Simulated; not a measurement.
## Molecular dynamics of InH4O3F (part 1 of 2)

The run: molecular dynamics of InH4O3F. Method and program: RKS B3LYP-D4/def2-SVP.

It belongs to a series of runs on one base structure; here: dynamics from the highest image of the converged band. Figures and captions count atoms from 1; the log counts them from 0 in places.

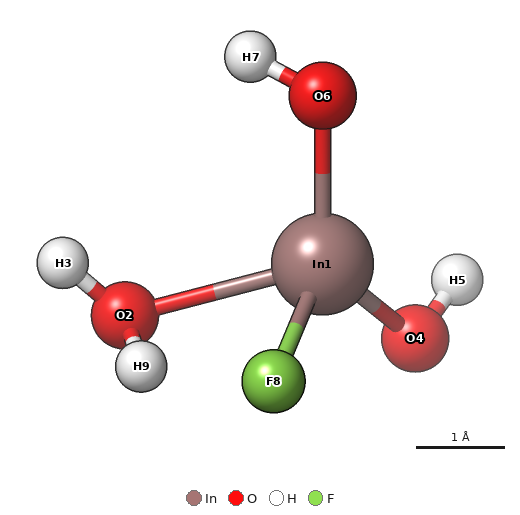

The structure as given in the input (ball-and-stick view, seen at a tilt; atoms are numbered from 1 in the order of the input). Sticks mark near contacts. Bond lengths as drawn: F–In 2.02 Å, H–O 0.97 to 0.99 Å and In–O 2.00 to 2.35 Å.

Input file
```yaml
crystal:
  periodic: [false, false, false]
  atoms:
    - { symbol: In, position_ang: [0.092924, 0.36543, -0.214594] }
    - { symbol: O, position_ang: [-0.1248, 0.054547, 2.103498] }
    - { symbol: H, position_ang: [-0.978954, -0.177535, 2.495854] }
    - { symbol: O, position_ang: [1.941095, -0.178484, -0.735484] }
    - { symbol: H, position_ang: [1.91636, -0.880615, -1.401429] }
    - { symbol: O, position_ang: [-1.65023, -0.218345, -1.02234] }
    - { symbol: H, position_ang: [-2.144174, -0.797861, -0.425432] }
    - { symbol: F, position_ang: [0.06773, 2.152509, 0.719159] }
    - { symbol: H, position_ang: [-0.076448, 1.044255, 2.105569] }
basis:
  gaussian: { orbitals: def2-SVP }
hamiltonian:
  xc: b3lyp
  dispersion: d4
md:
  timestep: 0.5
  n_steps: 61
  ensemble: nve
  temperature: 100.0
  initial_velocities: maxwell_boltzmann
  seed: 7951
```

Run on 2 threads of AMD EPYC 7571, 12 GiB of memory available, shared host.

Run as:
```bash
dft run input.yaml --threads 2 --pin off --max-ram 3072MiB --backend cpu --events-out ev --progress --plain --runs-dir out
```

What the program printed
```
Engine: dft, x86_64-unknown-linux-gnu
Functional definition: B3LYP
  parameter a0 = 0.2
  parameter ax = 0.72
  parameter ac = 0.81
  exchange = (1 - a0 - ax)*slater_x + ax*b88_x + a0*exact_x
  correlation = (1 - ac)*vwn_rpa_c + ac*lyp_c
1143 factors; integrals over basis functions are off by at most 4.6e-4 eV
mean field evaluation 1: about -14077.7027 eV, gradient 9.4e1 eV
mean field evaluation 2: about -14027.2562 eV, gradient 1.8e2 eV
mean field evaluation 4: about -14093.0417 eV, gradient 1.2e1 eV
mean field evaluation 8: about -14093.3262 eV, gradient 3.4e-1 eV
mean field evaluation 16: about -14093.3264 eV, gradient 3.1e-5 eV
mean field -14093.32641507 eV, -517.9201929542 hartree, gradient 3.1e-5 eV, S^2 0.000000; 0 other end points of the search recorded, 0 dependent functions left out
the calculation of the forces begins
reference -14093.32669522 eV, -517.9202032495 hartree; 29, 29 occupied and 73, 73 virtual orbitals, 1143 factors
md step     0: t =     0.00 fs  T =   100.0 K  F+E_penalty+E_count = -14093.55463051 eV  E_kin = 0.090482 eV  conserved = -14093.46414852 eV  (27 SCF iters)
these checks for a lower state are left out or cut short: starts, cluster_reference, orbital_swaps, neighbouring_geometries, increment
1143 factors; integrals over basis functions are off by at most 4.9e-4 eV
mean field -14093.32402123 eV, -517.9201049819 hartree, gradient 9.1e-6 eV, S^2 0.000000; 0 other end points of the search recorded, 0 dependent functions left out
[... from here on the field's lines of each further geometry are left out, up to the last ...]
md step     1: t =     0.50 fs  T =    97.5 K  F+E_penalty+E_count = -14093.55224699 eV  E_kin = 0.088185 eV  conserved = -14093.46406209 eV  (33 SCF iters)
md step     2: t =     1.00 fs  T =    91.0 K  F+E_penalty+E_count = -14093.54622183 eV  E_kin = 0.082345 eV  conserved = -14093.46387669 eV  (33 SCF iters)
md step     3: t =     1.50 fs  T =    83.7 K  F+E_penalty+E_count = -14093.53938993 eV  E_kin = 0.075707 eV  conserved = -14093.46368305 eV  (25 SCF iters)
md step     4: t =     2.00 fs  T =    78.7 K  F+E_penalty+E_count = -14093.53474259 eV  E_kin = 0.071174 eV  conserved = -14093.46356817 eV  (25 SCF iters)
md step     5: t =     2.50 fs  T =    77.9 K  F+E_penalty+E_count = -14093.53406511 eV  E_kin = 0.070485 eV  conserved = -14093.46357969 eV  (23 SCF iters)
md step     6: t =     3.00 fs  T =    81.2 K  F+E_penalty+E_count = -14093.53718274 eV  E_kin = 0.073473 eV  conserved = -14093.46370927 eV  (25 SCF iters)
md step     7: t =     3.50 fs  T =    86.4 K  F+E_penalty+E_count = -14093.54208924 eV  E_kin = 0.078192 eV  conserved = -14093.46389766 eV  (25 SCF iters)
md step     8: t =     4.00 fs  T =    90.4 K  F+E_penalty+E_count = -14093.54587320 eV  E_kin = 0.081813 eV  conserved = -14093.46405971 eV  (32 SCF iters)
md step     9: t =     4.50 fs  T =    90.6 K  F+E_penalty+E_count = -14093.54605716 eV  E_kin = 0.081940 eV  conserved = -14093.46411694 eV  (33 SCF iters)
md step    10: t =     5.00 fs  T =    86.0 K  F+E_penalty+E_count = -14093.54181980 eV  E_kin = 0.077788 eV  conserved = -14093.46403145 eV  (33 SCF iters)
md step    11: t =     5.50 fs  T =    78.2 K  F+E_penalty+E_count = -14093.53455485 eV  E_kin = 0.070721 eV  conserved = -14093.46383389 eV  (25 SCF iters)
md step    12: t =     6.00 fs  T =    70.4 K  F+E_penalty+E_count = -14093.52736175 eV  E_kin = 0.063739 eV  conserved = -14093.46362242 eV  (26 SCF iters)
md step    13: t =     6.50 fs  T =    66.3 K  F+E_penalty+E_count = -14093.52351146 eV  E_kin = 0.059994 eV  conserved = -14093.46351783 eV  (25 SCF iters)
md step    14: t =     7.00 fs  T =    67.4 K  F+E_penalty+E_count = -14093.52460981 eV  E_kin = 0.061024 eV  conserved = -14093.46358570 eV  (24 SCF iters)
md step    15: t =     7.50 fs  T =    72.7 K  F+E_penalty+E_count = -14093.52961069 eV  E_kin = 0.065823 eV  conserved = -14093.46378811 eV  (25 SCF iters)
md step    16: t =     8.00 fs  T =    78.9 K  F+E_penalty+E_count = -14093.53539196 eV  E_kin = 0.071383 eV  conserved = -14093.46400848 eV  (25 SCF iters)
md step    17: t =     8.50 fs  T =    82.2 K  F+E_penalty+E_count = -14093.53852424 eV  E_kin = 0.074395 eV  conserved = -14093.46412922 eV  (33 SCF iters)
md step    18: t =     9.00 fs  T =    80.7 K  F+E_penalty+E_count = -14093.53708284 eV  E_kin = 0.072986 eV  conserved = -14093.46409715 eV  (33 SCF iters)
md step    19: t =     9.50 fs  T =    74.7 K  F+E_penalty+E_count = -14093.53149844 eV  E_kin = 0.067559 eV  conserved = -14093.46393962 eV  (28 SCF iters)
md step    20: t =    10.00 fs  T =    66.8 K  F+E_penalty+E_count = -14093.52416634 eV  E_kin = 0.060428 eV  conserved = -14093.46373855 eV  (25 SCF iters)
md step    21: t =    10.50 fs  T =    60.3 K  F+E_penalty+E_count = -14093.51818673 eV  E_kin = 0.054599 eV  conserved = -14093.46358787 eV  (25 SCF iters)
md step    22: t =    11.00 fs  T =    57.9 K  F+E_penalty+E_count = -14093.51589787 eV  E_kin = 0.052345 eV  conserved = -14093.46355320 eV  (24 SCF iters)
md step    23: t =    11.50 fs  T =    59.9 K  F+E_penalty+E_count = -14093.51784220 eV  E_kin = 0.054196 eV  conserved = -14093.46364666 eV  (25 SCF iters)
md step    24: t =    12.00 fs  T =    64.9 K  F+E_penalty+E_count = -14093.52256811 eV  E_kin = 0.058743 eV  conserved = -14093.46382514 eV  (26 SCF iters)
md step    25: t =    12.50 fs  T =    70.0 K  F+E_penalty+E_count = -14093.52730775 eV  E_kin = 0.063300 eV  conserved = -14093.46400779 eV  (25 SCF iters)
md step    26: t =    13.00 fs  T =    72.0 K  F+E_penalty+E_count = -14093.52924060 eV  E_kin = 0.065131 eV  conserved = -14093.46411002 eV  (33 SCF iters)
md step    27: t =    13.50 fs  T =    69.4 K  F+E_penalty+E_count = -14093.52683045 eV  E_kin = 0.062755 eV  conserved = -14093.46407510 eV  (33 SCF iters)
md step    28: t =    14.00 fs  T =    62.7 K  F+E_penalty+E_count = -14093.52068458 eV  E_kin = 0.056777 eV  conserved = -14093.46390776 eV  (25 SCF iters)
md step    29: t =    14.50 fs  T =    55.0 K  F+E_penalty+E_count = -14093.51344487 eV  E_kin = 0.049759 eV  conserved = -14093.46368545 eV  (26 SCF iters)
md step    30: t =    15.00 fs  T =    49.8 K  F+E_penalty+E_count = -14093.50856260 eV  E_kin = 0.045033 eV  conserved = -14093.46352944 eV  (25 SCF iters)
md step    31: t =    15.50 fs  T =    49.6 K  F+E_penalty+E_count = -14093.50843826 eV  E_kin = 0.044905 eV  conserved = -14093.46353348 eV  (25 SCF iters)
md step    32: t =    16.00 fs  T =    54.5 K  F+E_penalty+E_count = -14093.51300593 eV  E_kin = 0.049308 eV  conserved = -14093.46369780 eV  (25 SCF iters)
md step    33: t =    16.50 fs  T =    61.7 K  F+E_penalty+E_count = -14093.51973645 eV  E_kin = 0.055810 eV  conserved = -14093.46392617 eV  (26 SCF iters)
md step    34: t =    17.00 fs  T =    67.4 K  F+E_penalty+E_count = -14093.52509146 eV  E_kin = 0.060999 eV  conserved = -14093.46409224 eV  (25 SCF iters)
md step    35: t =    17.50 fs  T =    68.9 K  F+E_penalty+E_count = -14093.52645578 eV  E_kin = 0.062340 eV  conserved = -14093.46411611 eV  (33 SCF iters)
md step    36: t =    18.00 fs  T =    65.6 K  F+E_penalty+E_count = -14093.52339289 eV  E_kin = 0.059395 eV  conserved = -14093.46399823 eV  (33 SCF iters)
md step    37: t =    18.50 fs  T =    59.5 K  F+E_penalty+E_count = -14093.51767204 eV  E_kin = 0.053866 eV  conserved = -14093.46380567 eV  (25 SCF iters)
md step    38: t =    19.00 fs  T =    53.7 K  F+E_penalty+E_count = -14093.51225010 eV  E_kin = 0.048618 eV  conserved = -14093.46363221 eV  (26 SCF iters)
md step    39: t =    19.50 fs  T =    51.1 K  F+E_penalty+E_count = -14093.50981405 eV  E_kin = 0.046258 eV  conserved = -14093.46355644 eV  (25 SCF iters)
md step    40: t =    20.00 fs  T =    53.0 K  F+E_penalty+E_count = -14093.51155264 eV  E_kin = 0.047944 eV  conserved = -14093.46360870 eV  (28 SCF iters)
md step    41: t =    20.50 fs  T =    58.5 K  F+E_penalty+E_count = -14093.51665813 eV  E_kin = 0.052893 eV  conserved = -14093.46376466 eV  (24 SCF iters)
md step    42: t =    21.00 fs  T =    64.9 K  F+E_penalty+E_count = -14093.52270949 eV  E_kin = 0.058754 eV  conserved = -14093.46395545 eV  (26 SCF iters)
md step    43: t =    21.50 fs  T =    69.3 K  F+E_penalty+E_count = -14093.52675539 eV  E_kin = 0.062660 eV  conserved = -14093.46409553 eV  (33 SCF iters)
md step    44: t =    22.00 fs  T =    69.1 K  F+E_penalty+E_count = -14093.52665895 eV  E_kin = 0.062543 eV  conserved = -14093.46411559 eV  (33 SCF iters)
md step    45: t =    22.50 fs  T =    64.3 K  F+E_penalty+E_count = -14093.52217103 eV  E_kin = 0.058176 eV  conserved = -14093.46399492 eV  (32 SCF iters)
md step    46: t =    23.00 fs  T =    56.8 K  F+E_penalty+E_count = -14093.51522101 eV  E_kin = 0.051438 eV  conserved = -14093.46378278 eV  (26 SCF iters)
md step    47: t =    23.50 fs  T =    50.3 K  F+E_penalty+E_count = -14093.50911947 eV  E_kin = 0.045532 eV  conserved = -14093.46358769 eV  (25 SCF iters)
md step    48: t =    24.00 fs  T =    47.9 K  F+E_penalty+E_count = -14093.50687760 eV  E_kin = 0.043356 eV  conserved = -14093.46352139 eV  (25 SCF iters)
md step    49: t =    24.50 fs  T =    50.7 K  F+E_penalty+E_count = -14093.50951180 eV  E_kin = 0.045887 eV  conserved = -14093.46362478 eV  (25 SCF iters)
md step    50: t =    25.00 fs  T =    57.0 K  F+E_penalty+E_count = -14093.51543197 eV  E_kin = 0.051596 eV  conserved = -14093.46383643 eV  (26 SCF iters)
md step    51: t =    25.50 fs  T =    63.4 K  F+E_penalty+E_count = -14093.52136896 eV  E_kin = 0.057334 eV  conserved = -14093.46403462 eV  (25 SCF iters)
md step    52: t =    26.00 fs  T =    66.4 K  F+E_penalty+E_count = -14093.52422201 eV  E_kin = 0.060105 eV  conserved = -14093.46411710 eV  (33 SCF iters)
md step    53: t =    26.50 fs  T =    64.8 K  F+E_penalty+E_count = -14093.52265317 eV  E_kin = 0.058602 eV  conserved = -14093.46405137 eV  (33 SCF iters)
md step    54: t =    27.00 fs  T =    59.4 K  F+E_penalty+E_count = -14093.51761411 eV  E_kin = 0.053734 eV  conserved = -14093.46388052 eV  (25 SCF iters)
md step    55: t =    27.50 fs  T =    53.1 K  F+E_penalty+E_count = -14093.51170996 eV  E_kin = 0.048019 eV  conserved = -14093.46369058 eV  (26 SCF iters)
md step    56: t =    28.00 fs  T =    49.0 K  F+E_penalty+E_count = -14093.50787064 eV  E_kin = 0.044302 eV  conserved = -14093.46356869 eV  (25 SCF iters)
md step    57: t =    28.50 fs  T =    49.1 K  F+E_penalty+E_count = -14093.50798549 eV  E_kin = 0.044418 eV  conserved = -14093.46356780 eV  (24 SCF iters)
md step    58: t =    29.00 fs  T =    53.5 K  F+E_penalty+E_count = -14093.51207148 eV  E_kin = 0.048385 eV  conserved = -14093.46368653 eV  (25 SCF iters)
md step    59: t =    29.50 fs  T =    60.1 K  F+E_penalty+E_count = -14093.51828650 eV  E_kin = 0.054413 eV  conserved = -14093.46387313 eV  (26 SCF iters)
md step    60: t =    30.00 fs  T =    66.0 K  F+E_penalty+E_count = -14093.52374374 eV  E_kin = 0.059697 eV  conserved = -14093.46404632 eV  (25 SCF iters)
the calculation of the forces begins
reference -14093.29836819 eV, -517.9191622501 hartree; 29, 29 occupied and 73, 73 virtual orbitals, 1143 factors
1143 factors; integrals over basis functions are off by at most 6.2e-4 eV
mean field evaluation 448: about -14093.2981 eV, gradient 5.2e-4 eV
mean field -14093.29808681 eV, -517.9191519097 hartree, gradient 9.4e-6 eV, S^2 0.000000; 1 other end points of the search recorded, 0 dependent functions left out
the calculation of the forces begins
reference -14093.29836819 eV, -517.9191622501 hartree; 29, 29 occupied and 73, 73 virtual orbitals, 1143 factors
md step    61: t =    30.50 fs  T =    68.2 K  F+E_penalty+E_count = -14093.52579219 eV  E_kin = 0.061667 eV  conserved = -14093.46412556 eV  (28 SCF iters)
```

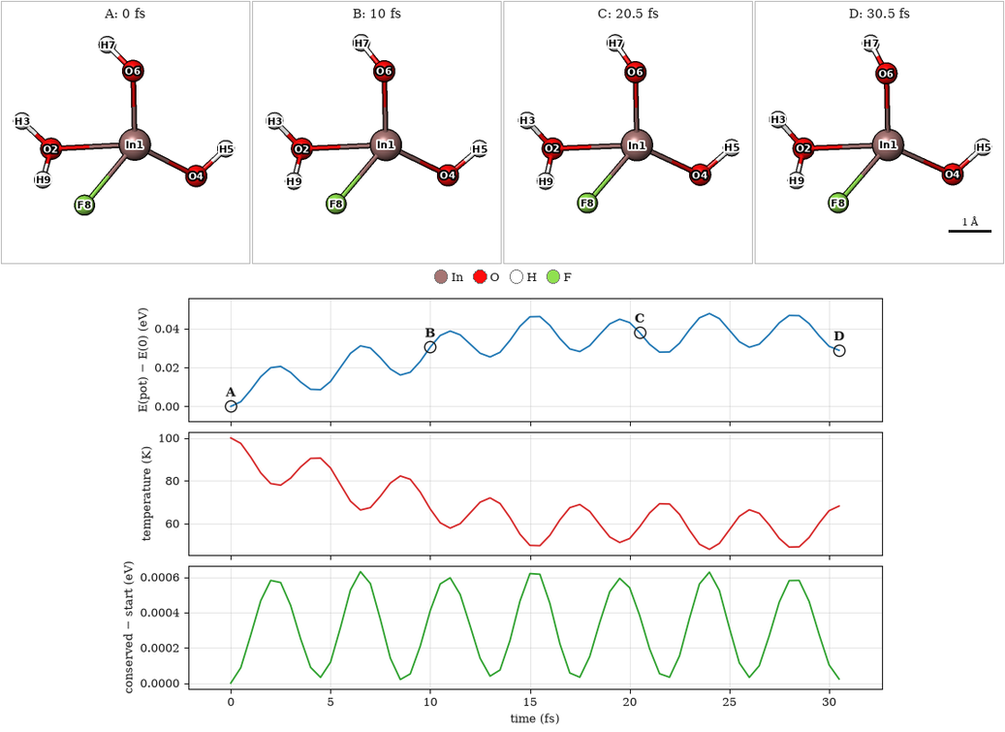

Frames of the molecular dynamics (ball-and-stick, seen at a tilt) above the curves, on which the letters mark them. The trajectory kept here has 62 frames over 30.5 fs. The temperature starts at 100 K, ranges from 48 to 100 K and averages 59 K over the second half. The potential energy ends 0.029 eV above its first value. The conserved quantity stays within 0.00063 eV. After an unweighted best fit of the last frame on the first, the root-mean-square displacement is 0.12 Å, and H7 has moved furthest (0.20 Å).

```
Total energy: -14093.52607356 eV, -517.9275302684 hartree
Atom 0 at     0.110132     0.356182    -0.191927 Å, force     0.148436     0.182614    -0.254985 eV/Å
Atom 1 at    -0.136490     0.044141     2.129313 Å, force    -0.094466     0.076438    -0.124375 eV/Å
Atom 2 at    -1.071274    -0.105434     2.349211 Å, force     0.092376    -0.026758     0.045543 eV/Å
Atom 3 at     1.929112    -0.208722    -0.817673 Å, force    -0.132643    -0.034997     0.051123 eV/Å
Atom 4 at     1.819580    -0.792581    -1.584918 Å, force     0.064809     0.032743     0.070768 eV/Å
Atom 5 at    -1.644574    -0.137070    -1.030057 Å, force    -0.150905    -0.220532     0.186236 eV/Å
Atom 6 at    -2.012704    -0.922141    -0.594610 Å, force    -0.018406     0.046220    -0.148776 eV/Å
Atom 7 at    -0.019539     2.173094     0.661409 Å, force     0.133769    -0.116375     0.148639 eV/Å
Atom 8 at    -0.048209     1.028985     2.128733 Å, force    -0.042970     0.060646     0.025828 eV/Å
Dipole moment:    -0.393823    -0.659382     0.390374 e Å
```

Trajectory as extended XYZ (Å, eV, eV/Å), 22 of the 62 frames kept, from step=0 to step=61
```
9
Properties=species:S:1:pos:R:3:forces:R:3 step=0 time_fs=0.0 energy=-14093.55463 temperature=100.0
In    0.0929    0.3654   -0.2146   -0.0038   0.0003   0.0059
O    -0.1248    0.0545    2.1035    0.0129  -0.0091   0.0032
H    -0.9790   -0.1775    2.4959   -0.0047   0.0075  -0.0014
O     1.9411   -0.1785   -0.7355    0.0017   0.0009  -0.0008
H     1.9164   -0.8806   -1.4014   -0.0008  -0.0013  -0.0005
O    -1.6502   -0.2183   -1.0223   -0.0019  -0.0012  -0.0012
H    -2.1442   -0.7979   -0.4254    0.0030   0.0014  -0.0004
F     0.0677    2.1525    0.7192    0.0006   0.0035   0.0007
H    -0.0764    1.0443    2.1056   -0.0070  -0.0019  -0.0054
9
Properties=species:S:1:pos:R:3:forces:R:3 step=3 time_fs=1.5 energy=-14093.53939 temperature=83.7
In    0.0945    0.3654   -0.2130   -0.1345  -0.0531  -0.0455
O    -0.1251    0.0534    2.1046    0.3224   0.1501  -0.1048
H    -0.9822   -0.1599    2.4811   -0.3902  -0.1727   0.1654
O     1.9381   -0.1786   -0.7386    0.0674  -0.6914  -0.6671
H     1.9162   -0.8884   -1.4254   -0.0061   0.6824   0.6638
O    -1.6522   -0.2155   -1.0233    0.3114   0.3281  -0.2891
H    -2.1465   -0.7971   -0.4446   -0.2427  -0.3054   0.3148
F     0.0628    2.1509    0.7147    0.0048   0.0636   0.0230
H    -0.0757    1.0425    2.1163    0.0674  -0.0017  -0.0605
```
